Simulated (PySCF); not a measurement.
Input

```
{"job": {"kind": "uv", "xc": "CAM-B3LYP", "basis": "def2-SVPD", "nstates": 8, "ntriplets": 3}, "charge": 0, "multiplicity": 1}
C      3.568230    -0.147765    -0.114766
C      2.365262    -0.115702    -0.095839
C      0.969557    -0.085863    -0.069443
P      0.026237     1.175274    -0.775501
C     -1.501977     0.399921    -0.275675
C     -2.743301     0.986209    -0.579150
N     -3.749252     1.474977    -0.833155
C     -1.419362    -0.779675     0.409540
S      0.137303    -1.396519     0.721322
H      4.616436    -0.163646    -0.138061
H     -2.263708    -1.344542     0.764685
```

Command:

```sh
OMP_NUM_THREADS=1 python probes_run.py task.json out
```

Geometry: GFN2-xTB.

Method: PySCF, CAM-B3LYP/def2-SVPD, SCF density, gas phase.

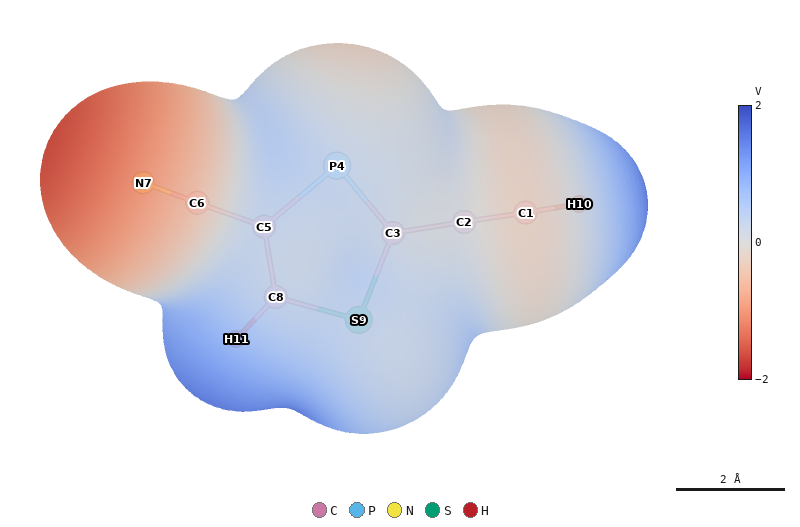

C6H2NPS (SMILES C#Cc1pc(C#N)cs1). The electrostatic potential painted on the density surface at 0.001 e/bohr³, seen at a tilt; red is negative and blue positive.

Q: Which sites attract a positive test charge, and which a negative one?

A: A positive charge is drawn to the negative regions and a negative charge to the positive ones. The most negative region (about −1.6 V) lies over N7, the most positive (about +1.5 V) over C8, S9, H10 and H11. N7 is a likely acceptor of a hydrogen bond.

Q: How polar is the molecule by this calculation?

A: Its dipole moment is 4.60 D.

Timing: the TDDFT CAM-B3LYP/def2-SVPD run behind this (11 atoms in its input) took 2 min of wall time on one thread (processor not recorded).
